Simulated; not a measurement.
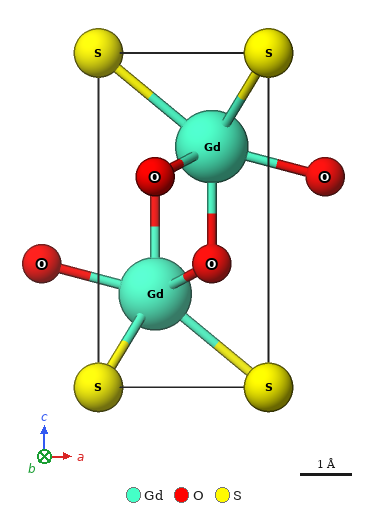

This is the input geometry for a relaxation of a crystal of Gd2SO2 (built on the Ce2O2S type) (coarse preliminary run). A ball-and-stick model of the cell of the calculation, seen along the b axis.

Computed with DFT PBE, scalar-relativistic, plane waves, PAW.

Input file:
```yaml
crystal:
  lattice:
    - [3.886391362, 0.0, 0.0]
    - [-1.943195681, 3.3657136485, 0.0]
    - [0.0, 0.0, 6.619464589]
  atoms:
    - { symbol: Gd, position: [0.3333333333, 0.6666666667, 0.28], spin: 7.0 }
    - { symbol: Gd, position: [0.6666666667, 0.3333333333, 0.72], spin: 7.0 }
    - { symbol: O, position: [0.3333333333, 0.6666666667, 0.63] }
    - { symbol: O, position: [0.6666666667, 0.3333333333, 0.37] }
    - { symbol: S, position: [0.0, 0.0, 0.0] }
basis:
  ecutwfc: 420
  ecutrho_ratio: 4
kpoints:
  mp_grid: { grid: [6, 6, 4] }
hamiltonian:
  xc: pbe
scf:
  occupations: { method: gaussian, width: 0.05 }
output:
  forces: true
  stress: true
  eigenvalues: true
  populations: true
magnetization:
  spin_polarized: true
relax:
  f_tol: 0.03
  max_steps: 60
  cell: { stress_tol: 0.3 }
```

Launched with:
```bash
dft run input.yaml --threads 4 --pin off --max-ram 8192MiB --backend cpu --events-out ev --progress --plain --runs-dir out
```

Predict the outcome.

Answer. The largest moves relative to the cell, 0.010 Å, are those of Gd1 and Gd2. Gd2 goes along −c. By element the largest moves are Gd 0.010 Å, O 0.006 Å. S stays in place. The drawn cell changes as follows: a = b 3.886 → 3.871 Å (−0.4 %), c 6.619 → 6.684 Å (+1.0 %); the volume changes by +0.2 %. Among the contacts that change: Gd1–S5 2.910 → 2.921 Å, Gd1–O4 2.322 → 2.313 Å, Gd1–O3 2.317 → 2.324 Å. The space group stays P-3m1 (No. 164). Over 3 accepted moves (5 points after the start) the energy falls by 1.2 meV per atom. The largest force component goes from 0.14 to 0.023 eV/Å. Pressure: −0.05 GPa at the start and 0.00 GPa at the end. The line search rejected the trial step at point 1 of the run. At 1 point the geometry stayed and the basis and grid were re-selected for the new cell (energy shift of 0.1 meV per atom at most each time).

The structure at the end:

```xyz
5
Lattice="3.8706 0.0000 0.0000 -1.9353 3.3520 0.0000 0.0000 0.0000 6.6842" Properties=species:S:1:pos:R:3 pbc="T T T"
Gd    0.0000    2.2347    1.8814
Gd    1.9353    1.1173    4.8028
O     0.0000    2.2347    4.2055
O     1.9353    1.1173    2.4787
S     1.9353    3.3520    0.0000
```

After the run, drawn alike:

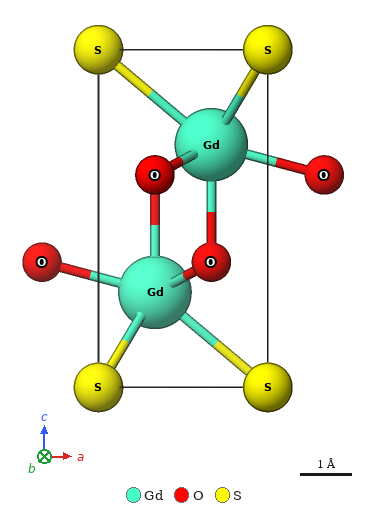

Cost: the PBE cell relaxation behind this (5 atoms in its input) took 23 s of wall time on 4 threads of Intel Xeon Platinum 8259CL (Skylake/Cascade Lake), with a peak memory of 0.6 GiB. The host was shared, so the time is rough. The program was a development build.
